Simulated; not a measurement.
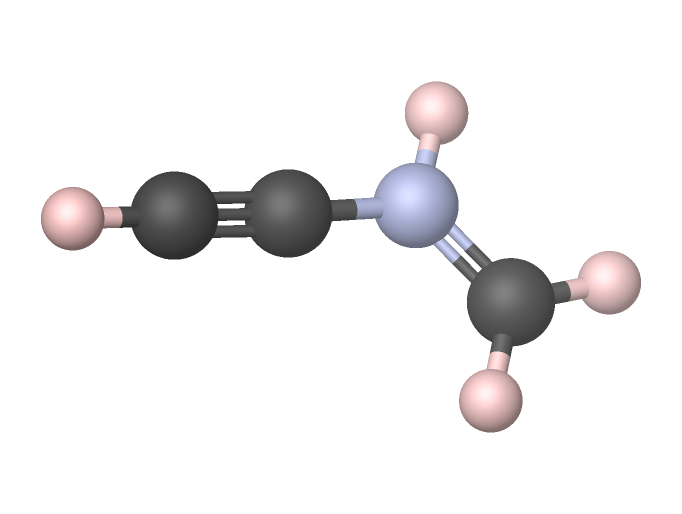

Ball-and-stick drawing of a structure. Multiple sticks mark multiple bonds (one Kekulé form). Colours: carbon dark grey, nitrogen light blue, hydrogen pink.

Charge +1, singlet. The geometry was computed by an optimisation with PBE0-D4/def2-TZVP. No frequency run is at hand to confirm it as a minimum.

Identify the structure.

The species is C₃H₄N⁺. Its SMILES string is `C#C[NH+]=C`. It has no ring. Among its groups: alkyne. The point group is Cs. All atoms lie on one plane. Coordination: 2 C linear; 1 N trigonal planar; 1 C trigonal planar.

Time and hardware: the PBE0-D4/def2-TZVP relaxation behind this (8 atoms in its input) took 12 s of wall time on 2 threads of Arm Neoverse V2. The host was shared, and the program was a development build.
